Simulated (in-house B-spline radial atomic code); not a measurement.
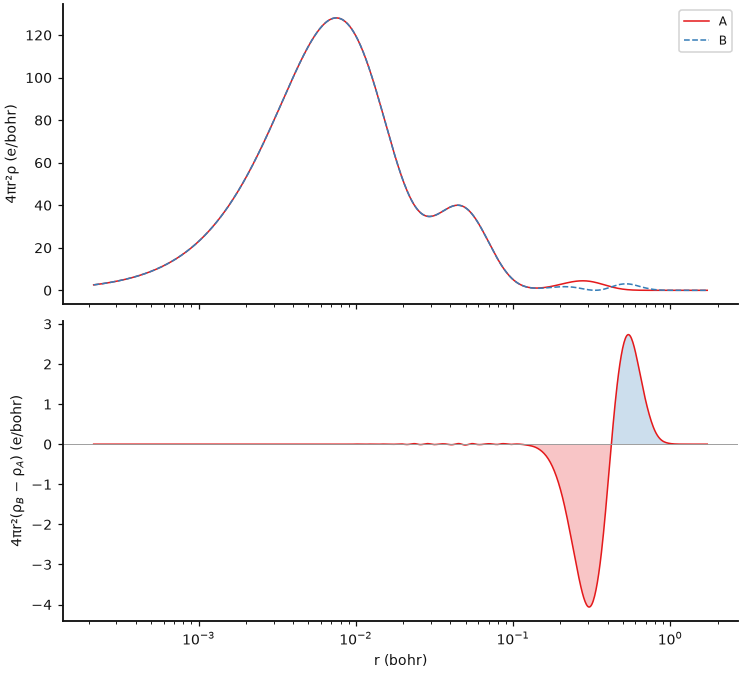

The neptunium ion Np⁸⁸⁺ was computed in two configurations: [He] 2s2 5g1 (open shells shared over both j by 2j + 1); [He] 2s2 6g1 (open shells shared over both j by 2j + 1). Computed with an in-house B-spline radial code: Dirac-Hartree-Fock, average of configuration, Fermi nucleus, basis-set limit.

The plot shows both radial densities and the radial density of run B less that of run A; on the logarithmic r axis, areas aren't charges.

Which run is A and which is B? Where does the charge move?

A is [He] 2s2 5g1 (open shells shared over both j by 2j + 1); B is [He] 2s2 6g1 (open shells shared over both j by 2j + 1). B holds 0.62 electrons more than A where the difference is positive (most at r = 0.54 bohr) and 0.62 electrons fewer where it is negative (most at r = 0.31 bohr), with no net change. The energy of B less that of A is 1323 eV.

Two timed runs behind this needed 0.17 s of wall time each, on one thread (processor not recorded).
